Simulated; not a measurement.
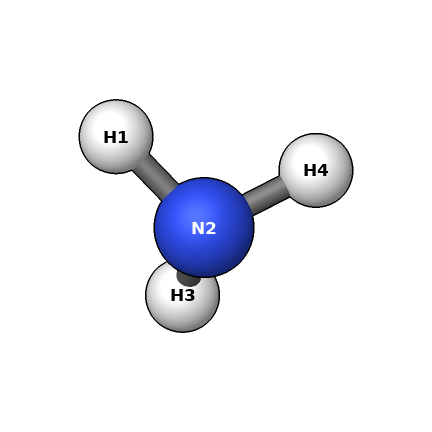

The questions are on Mulliken charges. The computed structure is the end point of a PBE0-D4/def2-TZVP optimisation. Properties computed with RKS PBE0-D4/def2-TZVP.

Give the Mulliken charges atom by atom.

```json
{"atom": "H1", "value (e)": "0.23"}
{"atom": "N2", "value (e)": "−0.70"}
{"atom": "H3", "value (e)": "0.23"}
{"atom": "H4", "value (e)": "0.23"}
```

Mulliken values depend strongly on the basis set and can even reverse the polarity of a bond.

Cost: the PBE0-D4/def2-TZVP relaxation behind this (4 atoms in its input) needed 2.1 s of wall time on 4 threads of Intel Xeon at 2.5 GHz. The host was shared, so the time is rough. The program was a development build.
